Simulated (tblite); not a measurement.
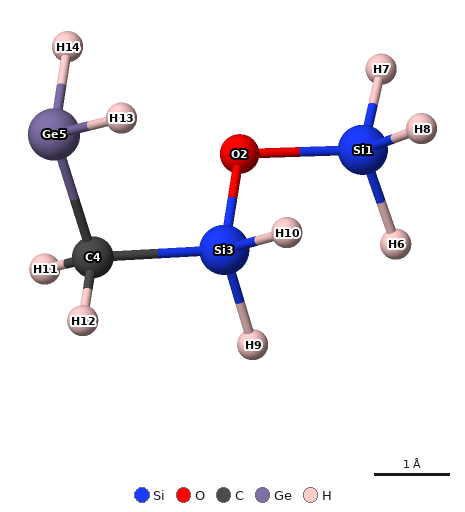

This is the input geometry for a relaxation of CH9GeOSi2 (multiplicity 2). Style: ball-and-stick. Shown at a tilt.

Method: GFN2-xTB geometry optimisation, gas phase in tblite.

```xyz
14

Si   -2.4178    0.6491    0.0743
O    -0.9367    0.1608    0.7570
Si   -0.0278   -0.5685   -0.5102
C     1.6401   -1.0713    0.1141
Ge    2.6122    0.4889    0.7420
H    -3.1554   -0.5107   -0.4684
H    -3.2539    1.2762    1.1152
H    -2.1874    1.6482   -0.9833
H    -0.7340   -1.7625   -1.0087
H     0.1464    0.3942   -1.6093
H     1.5121   -1.7904    0.9640
H     2.2059   -1.5731   -0.6915
H     2.7739    1.4842   -0.4345
H     1.8217    1.1744    1.8723
```

Question: Where does the relaxation end?

Answer: The energy falls by 18.0 kcal/mol in 166 geometry steps. The atom that moves furthest after the best rigid fit is H7 (1.79 Å). Largest moves by element: H 1.79 Å, O 1.45 Å, Si 0.69 Å, Ge 0.65 Å, C 0.37 Å. Some distances before and after: Si1–Si3 2.745 → 3.154 Å, O2–Si3 1.722 → 1.616 Å, Si1–O2 1.702 → 1.622 Å, C4–Ge5 1.943 → 2.008 Å. Bond angles that change, for instance: Si1–O2–Si3 106.6° → 153.8°, H13–Ge5–H14 109.0° → 99.1°, O2–Si1–H6 110.9° → 103.3°. Among other motions, groups turn about O2–Si3 by about 150°, Si1–O2 by about 130°.

Step by step:

```
step  E − E(0), kcal/mol
   0                0.00
   1               -4.02
   2               -6.73
   3               -7.78
   4               -9.19
   5               -9.55
   6              -10.28
   7              -10.50
   8              -10.81
   9              -11.10
  10              -11.57
  18              -14.42
  26              -15.60
  35              -16.20
  43              -16.50
  51              -16.67
  59              -16.89
  67              -17.11
  76              -17.43
  84              -17.56
  92              -17.62
 100              -17.64
 109              -17.73
 117              -17.86
 125              -17.87
 133              -17.90
 141              -17.93
 150              -17.94
 158              -17.97
 166              -17.98
```

Final geometry:

```xyz
14

Si   -2.1542    0.7133    0.3491
O    -1.2413   -0.2220   -0.6119
Si    0.1562   -0.8650   -1.1068
C     1.3654   -1.0164    0.3491
Ge    2.0624    0.7780    0.9209
H    -3.5172    0.3168    0.0057
H    -1.8224    0.4056    1.7419
H    -1.8667    2.1090    0.0250
H    -0.2165   -2.2015   -1.5776
H     0.6842   -0.0101   -2.1686
H     0.8790   -1.4961    1.1976
H     2.2126   -1.6395    0.0675
H     2.6384    1.4225   -0.3864
H     0.8194    1.7052    1.1274
```

After the run, drawn alike:

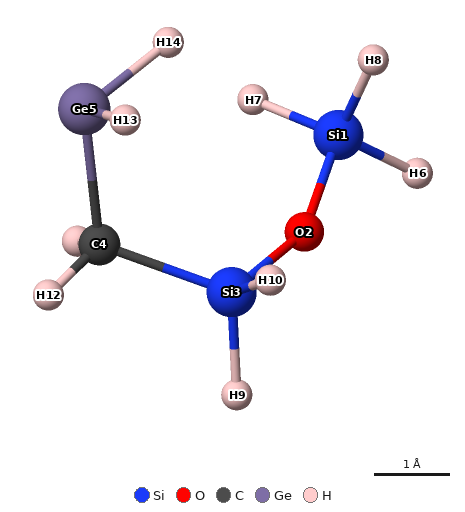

The GFN2-xTB geometry optimisation behind this (14 atoms in its input) took 1.2 s on one thread of Arm Neoverse V1, with a peak memory of 0.18 GiB. The host was shared with other jobs, which can slow a run.
